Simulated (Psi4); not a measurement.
**C2H3S (SMILES C=[C]S) at 5 levels**

Wanted: a comparison of 5 runs (UHF/def2-SVP, UTPSSh/6-31G*, ULRC-wPBE/cc-pCVDZ, UB3LYP/def2-TZVP, UMP2/aug-cc-pVDZ) of C2H3S. 

The results are computed with Psi4 1.11.

1 further run of the same task is left out (set aside as unsound or not needed).

### 1 Starting point

C2H3S: 6 atoms, total charge 0, spin state doublet. As SMILES, `C=[C]S`. Geometry: relaxed at GFN2-xTB.

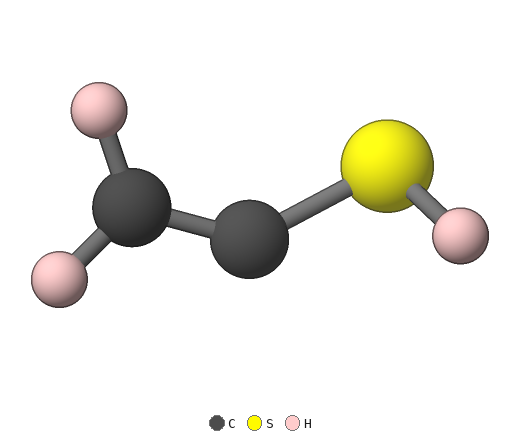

Viewed from a chosen angle; carbon dark grey, sulfur yellow, hydrogen pink.

### 2 A single-point energy at UHF/def2-SVP (run 1)

Input file c2h3s.xyz:

```xyz
6
C2H3S
C     -0.357980     0.138860    -0.976080
C     -0.265150    -0.162780     0.286270
S      0.936320    -0.665150     1.366470
H     -1.323590     0.290760    -1.434170
H      0.493710     0.303210    -1.632720
H      0.516690     0.095090     2.390240
```

Input file run.py:

```python
import psi4

psi4.set_memory(1600000000)
psi4.set_num_threads(1)
psi4.core.set_output_file('output.dat', False)

with open('c2h3s.xyz') as f:
    atoms = ''.join(f.readlines()[2:])
geom = psi4.geometry('0 2\n' + atoms + 'symmetry c1')

psi4.set_options({
    'reference': 'uhf',
    'puream': True,
    'e_convergence': 1e-09,
    'd_convergence': 1e-08,
    'scf_type': 'pk',
    'maxiter': 200,
})

energy_value, wavefunction = psi4.energy('scf/def2-SVP', return_wfn=True)
print(f'total energy {energy_value:.8f} hartree = {energy_value * 27.211386:.5f} eV')
```

Command:

```bash
$ python run.py
```

output.dat:

```text
[...]
  Running in c1 symmetry.
[...]
  Nuclear repulsion =   85.843448263747604
[...]
  Multiplicity = 2
[...]
  Nalpha       = 16
  Nbeta        = 15
[...]
    Number of basis functions: 61
[...]
   @UHF iter   1:  -474.63744394656226   -4.46192e-01   5.54670e-03 DIIS/ADIIS
[...]
   @UHF iter  20:  -474.74186269376901   -1.98952e-12   5.30798e-09 DIIS
[...]
   @S^2 Observed:                9.233706777E-01
[...]
    Orbital Energies [Eh]
    ---------------------
    Alpha Occupied:
       1A    -91.942720     2A    -11.279898     3A    -11.234521
       4A     -8.978454     5A     -6.667027     6A     -6.664868
       7A     -6.663490     8A     -1.100440     9A     -0.966593
      10A     -0.741400    11A     -0.640383    12A     -0.601199
      13A     -0.554150    14A     -0.472163    15A     -0.397139
      16A     -0.330329
    Alpha Virtual:
      17A      0.154798    18A      0.176064    19A      0.221416
      20A      0.235952    21A      0.293389    22A      0.475662
      23A      0.505163    24A      0.545385    25A      0.596461
[...]
  @UHF Final Energy:  -474.74186269376901
   => Energetics <=
    Nuclear Repulsion Energy =             85.8434482637476037
    One-Electron Energy =                -823.3087589752522035
    Two-Electron Energy =                 262.7234480177355636
    Total Energy =                       -474.7418626937690078
  UHF NO Occupations:
  HONO-2 :   14  A 1.9968628
  HONO-1 :   15  A 1.9181030
[...]
 Multipole Moments:
 ------------------------------------------------------------------------------------
     Multipole            Electronic (a.u.)      Nuclear  (a.u.)        Total (a.u.)
 ------------------------------------------------------------------------------------
 L = 1.  Multiply by 2.5417464519 to convert [e a0] to [Debye]
 Dipole X            :          1.2777752           -1.3343878           -0.0566126
 Dipole Y            :         -1.3326992            1.6321220            0.2994228
 Dipole Z            :          2.2946243           -2.2694085            0.0252158
 Magnitude           :                                                    0.3057692
[...]
```

Standard output:

```text
total energy -474.74186269 hartree = -12918.38408 eV
```

It took 1.8 s on 1 thread of INTEL XEON PLATINUM 8581C at 2.10GHz (Emerald Rapids), shared host; peak memory 0.21 GiB.

### 3 A single-point energy at UTPSSh/6-31G(d) (spherical functions) (run 2)

c2h3s.xyz is that of step 2.

Input file run.py:

```python
import numpy as np
from ase.calculators.psi4 import Psi4
from ase.io import read

atoms = read('c2h3s.xyz')
calc = Psi4(atoms=atoms, method='tpssh', basis='6-31G*', memory='1600MB', num_threads=1, charge=0, multiplicity=2, label='psi4-calc', reference='uks')
calc.psi4.set_options({'puream': True, 'e_convergence': 1e-09, 'd_convergence': 1e-08, 'scf_type': 'pk', 'dft_radial_points': 99, 'dft_spherical_points': 590, 'maxiter': 200})
atoms.calc = calc

print(f'energy: {atoms.get_potential_energy():.6f} eV')
```

Command:

```bash
$ python run.py
```

psi4-calc.dat:

```text
[...]
  Running in c1 symmetry.
[...]
  Nuclear repulsion =   85.843448263747604
[...]
  Multiplicity = 2
[...]
  Nalpha       = 16
  Nbeta        = 15
[...]
    Number of basis functions: 52
[...]
   @UKS iter   1:  -475.86963969253844   -7.14104e-02   1.18559e-02 ADIIS/DIIS
[...]
   @UKS iter  16:  -476.10493949674128   -5.68434e-13   5.41948e-09 DIIS
[...]
   @S^2 Observed:                7.584089725E-01
[...]
    Orbital Energies [Eh]
    ---------------------
    Alpha Occupied:
       1A    -88.738830     2A    -10.159524     3A    -10.122359
       4A     -7.890052     5A     -5.840949     6A     -5.837712
       7A     -5.831410     8A     -0.800900     9A     -0.708452
      10A     -0.530936    11A     -0.450590    12A     -0.413602
      13A     -0.389437    14A     -0.312107    15A     -0.250683
      16A     -0.192439
    Alpha Virtual:
      17A     -0.007366    18A      0.026793    19A      0.070994
      20A      0.136908    21A      0.187141    22A      0.286421
      23A      0.308001    24A      0.340896    25A      0.365043
[...]
  @UKS Final Energy:  -476.10493949674128
   => Energetics <=
    Nuclear Repulsion Energy =             85.8434482637476037
    One-Electron Energy =                -824.0511343486014084
    Two-Electron Energy =                 296.1228132006395981
    DFT Exchange-Correlation Energy =     -34.0200666125270885
    Empirical Dispersion Energy =           0.0000000000000000
    VV10 Nonlocal Energy =                  0.0000000000000000
    Total Energy =                       -476.1049394967412809
[...]
 Multipole Moments:
 ------------------------------------------------------------------------------------
     Multipole            Electronic (a.u.)      Nuclear  (a.u.)        Total (a.u.)
 ------------------------------------------------------------------------------------
 L = 1.  Multiply by 2.5417464519 to convert [e a0] to [Debye]
 Dipole X            :          1.3510310           -1.3343878            0.0166432
 Dipole Y            :         -1.3759239            1.6321220            0.2561981
 Dipole Z            :          2.3208023           -2.2694085            0.0513938
 Magnitude           :                                                    0.2618316
[...]
```

The script printed:

```text
energy: -12955.475297 eV
```

Wall time 35 s (1 thread of INTEL XEON PLATINUM 8581C at 2.10GHz (Emerald Rapids), shared host); peak memory 0.81 GiB.

### 4 Energy and gradient at ULRC-wPBE/cc-pCVDZ (density fitting) (run 3)

Input file job.py:

```python
import psi4

psi4.set_memory(1600000000)
psi4.set_num_threads(1)
psi4.set_output_file('run.log', False)

mol = psi4.geometry("""
0 2
C
C 1 1.301204
S 2 1.691963 1 137.63409
H 1 1.079501 2 120.53846 3 170.51797
H 1 1.087917 4 115.01666 2 -177.26205
H 3 1.342445 2 95.55273 1 140.13098
units angstrom
""")

psi4.set_options(dict(basis='cc-pCVDZ', reference='uks', basis_guess='STO-3G'))

e = psi4.gradient('lrc-wpbe')
print('gradient / Eh bohr^-1')
print(e.np.round(6))
```

Command:

```bash
$ python job.py
```

run.log:

```text
[...]
  Running in c1 symmetry.
[...]
  Nuclear repulsion =   85.843440213277873
[...]
  Multiplicity = 2
[...]
  Nalpha       = 16
  Nbeta        = 15
[...]
    Number of basis functions: 22
[...]
   @DF-UKS iter   1:  -470.47776839162009   -1.52003e+00   5.24170e-03 DIIS/ADIIS
[...]
   @DF-UKS iter  16:  -475.89302259246085   -4.37694e-12   5.21121e-09 DIIS
[...]
   @S^2 Observed:                7.589793430E-01
[...]
  @DF-UKS Final Energy:  -475.89302259246085
   => Energetics <=
    Nuclear Repulsion Energy =             85.8434402132778587
    One-Electron Energy =                -824.1826417469134185
    Two-Electron Energy =                 294.9620317131715410
    DFT Exchange-Correlation Energy =     -32.5158527719968475
    Empirical Dispersion Energy =           0.0000000000000000
    VV10 Nonlocal Energy =                  0.0000000000000000
    Total Energy =                       -475.8930225924608521
[...]
 Multipole Moments:
 ------------------------------------------------------------------------------------
     Multipole            Electronic (a.u.)      Nuclear  (a.u.)        Total (a.u.)
 ------------------------------------------------------------------------------------
 L = 1.  Multiply by 2.5417464519 to convert [e a0] to [Debye]
 Dipole X            :         -0.5328287            0.7978560            0.2650273
 Dipole Y            :         -1.3364617            1.3421596            0.0056978
 Dipole Z            :          2.7127162           -2.6751939            0.0375223
 Magnitude           :                                                    0.2677310
[...]
  -Total Gradient:
     Atom            X                  Y                   Z
    ------   -----------------  -----------------  -----------------
       1       -0.001965136998     0.000580166736     0.014607475155
       2        0.001156110589    -0.005941282141    -0.013193205687
       3        0.004322932533     0.009759011794    -0.004289172648
       4        0.003311639201    -0.012201814621     0.006015404663
       5       -0.001708385192     0.009905438119     0.002641251382
       6       -0.005128870506    -0.002084628420    -0.005765445545
[...]
```

On the terminal:

```text
gradient / Eh bohr^-1
[[-0.001965  0.00058   0.014607]
 [ 0.001156 -0.005941 -0.013193]
 [ 0.004323  0.009759 -0.004289]
 [ 0.003312 -0.012202  0.006015]
 [-0.001708  0.009905  0.002641]
 [-0.005129 -0.002085 -0.005765]]
```

Wall time 15 s (1 thread of INTEL XEON PLATINUM 8581C at 2.10GHz (Emerald Rapids), shared host); peak memory 0.51 GiB.

Run 4 isn't shown in full; the table further down has it.

### 5 A single-point energy at UMP2/aug-cc-pVDZ (run 5)

Input file job.in:

```
memory 1.6 GB

molecule m {
  0 2
  C     -0.357980     0.138860    -0.976080
  C     -0.265150    -0.162780     0.286270
  S      0.936320    -0.665150     1.366470
  H     -1.323590     0.290760    -1.434170
  H      0.493710     0.303210    -1.632720
  H      0.516690     0.095090     2.390240
  symmetry c1
  no_reorient
  no_com
}

set basis aug-cc-pVDZ
set reference uhf
set puream true
set e_convergence 1e-09
set d_convergence 1e-08
set scf_type pk
set num_frozen_docc 7
set mp2_type conv
set maxiter 200

energy_value, wavefunction = energy('mp2', return_wfn=True)
```

Command:

```bash
$ psi4 -n 1 job.in job.out
```

job.out:

```text
[...]
  Running in c1 symmetry.
[...]
  Nuclear repulsion =   85.843448263747604
[...]
  Multiplicity = 2
[...]
  Nalpha       = 16
  Nbeta        = 15
[...]
    Number of basis functions: 100
[...]
   @UHF iter   1:  -474.80234176015023   -4.86800e-01   4.06032e-03 ADIIS/DIIS
[...]
   @UHF iter  19:  -474.93896100872183   -3.35945e-11   8.51792e-09 DIIS
[...]
   @S^2 Observed:                9.106758031E-01
[...]
    Orbital Energies [Eh]
    ---------------------
    Alpha Occupied:
       1A    -91.986677     2A    -11.288816     3A    -11.238637
       4A     -8.988948     5A     -6.671664     6A     -6.669604
       7A     -6.667999     8A     -1.112989     9A     -0.976755
      10A     -0.750840    11A     -0.641887    12A     -0.601590
      13A     -0.557354    14A     -0.472271    15A     -0.398098
      16A     -0.332559
    Alpha Virtual:
      17A      0.037339    18A      0.048526    19A      0.054787
      20A      0.082551    21A      0.088407    22A      0.100857
      23A      0.134794    24A      0.138829    25A      0.151164
[...]
  @UHF Final Energy:  -474.93896100872183
   => Energetics <=
    Nuclear Repulsion Energy =             85.8434482637476037
    One-Electron Energy =                -823.4587672857692269
    Two-Electron Energy =                 262.6763580132997618
    Total Energy =                       -474.9389610087218330
  UHF NO Occupations:
  HONO-2 :   14  A 1.9960282
  HONO-1 :   15  A 1.9260845
[...]
 Multipole Moments:
 ------------------------------------------------------------------------------------
     Multipole            Electronic (a.u.)      Nuclear  (a.u.)        Total (a.u.)
 ------------------------------------------------------------------------------------
 L = 1.  Multiply by 2.5417464519 to convert [e a0] to [Debye]
 Dipole X            :        -20.7366747           20.6531003           -0.0835744
 Dipole Y            :         19.3614625          -19.0803001            0.2811624
 Dipole Z            :        -32.2355920           32.2160699           -0.0195221
 Magnitude           :                                                    0.2939695
[...]
	SCS-MP2 Total Energy (a.u.)        :  -475.31389438165189
	SOS-MP2 Total Energy (a.u.)        :  -475.28211194108104
	SCSN-MP2 Total Energy (a.u.)       :  -475.10677229493604
[...]
	SOS-PI-MP2 Total Energy (a.u.)     :  -475.33930376314089
[...]
	MP2 Total Energy (a.u.)            :  -475.32026744073374
[...]
```

Wall time 10 s (1 thread of INTEL XEON PLATINUM 8581C at 2.10GHz (Emerald Rapids), shared host); peak memory 0.62 GiB.

### 6 The series

```
run                                 level         integration grid      task  energy (Eh)  dipole moment (D)  HOMO energy (eV)  LUMO energy (eV)  wall time
  1                          UHF/def2-SVP                        –    energy  -474.741863               0.78             -8.99              2.96      1.8 s
  2   UTPSSh/6-31G* (spherical functions)  99 radial × 590 angular    energy  -476.104939               0.67             -5.24             -2.21       35 s
  3  ULRC-wPBE/cc-pCVDZ (density fitting)  75 radial × 302 angular  gradient  -475.893023               0.68             -8.08              0.19       15 s
  4                      UB3LYP/def2-TZVP  99 radial × 590 angular    energy  -476.171474               0.59             -5.80             -2.46       35 s
  5                      UMP2/aug-cc-pVDZ                        –    energy  -475.320267                  –             -9.05              0.94       10 s
```

### 7 Outcome

| quantity | value |
| --- | --- |
| run 5: total energy | -475.32027 Eh |
| run 5: HOMO energy (Hartree–Fock orbitals) (highest over α and β) | -9.05 eV |
| run 5: LUMO energy (Hartree–Fock orbitals) (lowest over α and β) | 0.94 eV |
| run 5: correlation energy (7 core orbitals frozen) | -381.3 mEh |
| run 5: ⟨S²⟩ of the reference determinant | 0.911 |

What this shows: Over runs 1, 2, 3, 4 the dipole moment (its size) runs from 0.59 D (UB3LYP/def2-TZVP) to 0.78 D (UHF/def2-SVP). The two ends differ in method and basis. Totals of different functionals can't be ranked against each other. Spin contamination of the reference: run 1 ⟨S²⟩ = 0.92, run 5 ⟨S²⟩ = 0.91. All runs together took 97 s, the longest 35 s.
